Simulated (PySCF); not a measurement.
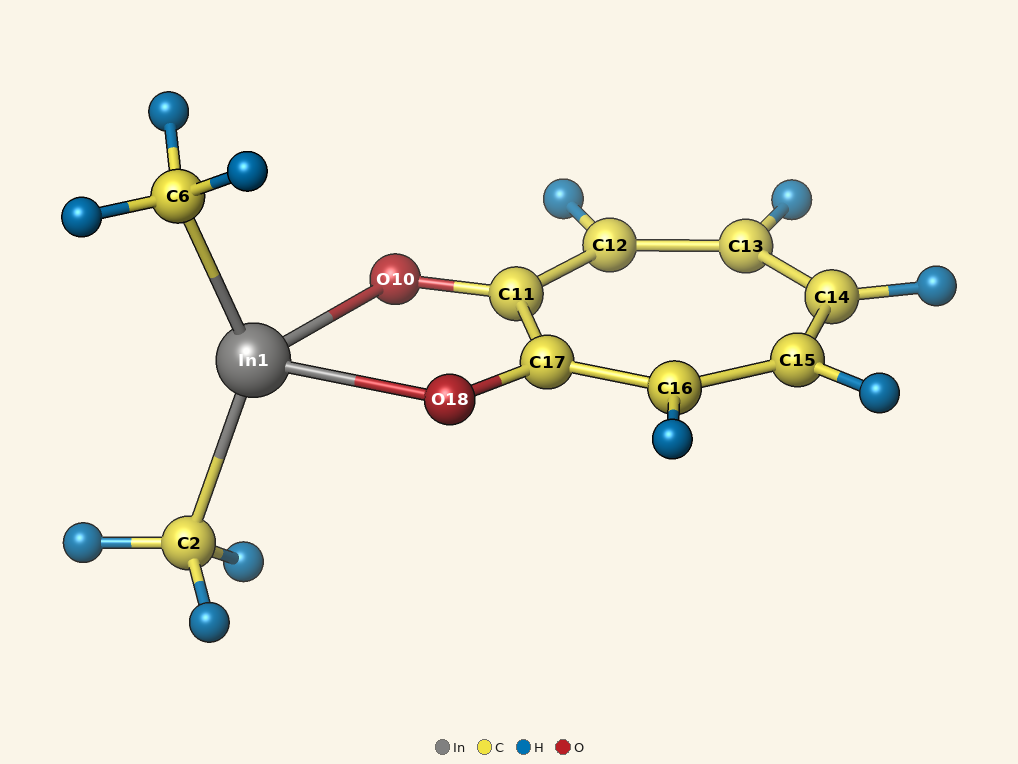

Atoms fade into the background with distance from the viewer. Computed geometry: PBE0-D3(BJ)/def2-SVP optimisation. No frequency run is at hand to confirm it as a minimum.

What is the conformation of the ring C11–C12–C13–C14–C15–C16–C17?

Answer. It is planar. The Cremer–Pople amplitude Q is 0.00 Å.

Give the torsion angles round the ring, beginning with the bond from its second to its third atom.

Answer. 0°, 0°, 0°, 0°, 0°, 0°, 0°.

The PBE0-D3(BJ)/def2-SVP geometry optimisation behind this (23 atoms in its input) needed 2.4 min of wall time on 2 threads of AMD EPYC 9R45, with a peak memory of 1.6 GiB. The host was shared, so the time is rough.
